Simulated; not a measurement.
# Se on Zr(0001): the work function

The potential energy of an electron, averaged over planes parallel to the surface, for a clean slab of Zr(0001) and one with Se on its upper face (PBE). Zero is each slab's Fermi level.

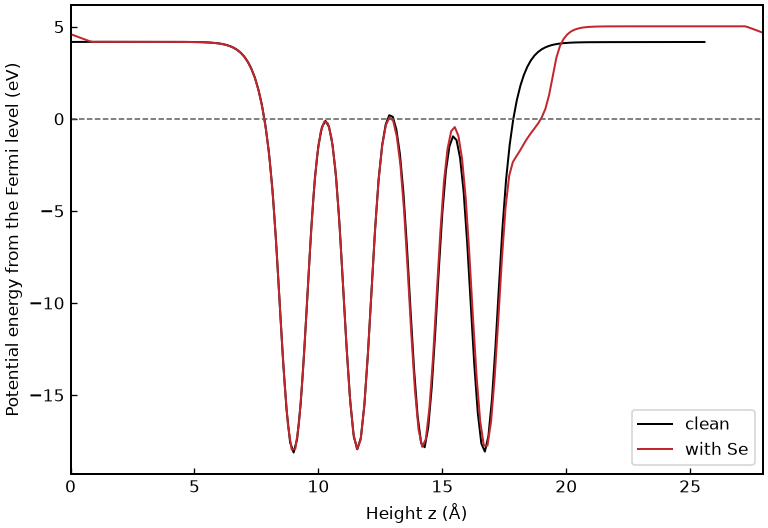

There is one Se atom to 18.1 Å² of surface. Se raises the work function of the covered face from 4.17 to 5.02 eV; the bare lower face of the same slab stays at 4.18 eV. A rise means that the layer carries a dipole with its negative end outwards, of 0.09 e Å for each adsorbate. The slopes at the cell's edges are the counter-step of the dipole correction.

Values given without a source come from calculations.

What the underlying runs cost (PBE, cutoff 420 eV), all on 4 threads of Arm Neoverse V1, shared host:

| run | formula | atoms | k-mesh | wall time |
| --- | --- | --- | --- | --- |
| relaxation of atoms | Zr | 4 | 12×12×1 | 13 s |
| relaxation of atoms and DOS | Zr8Se | 18 | 6×6×1 | 5.6 min |
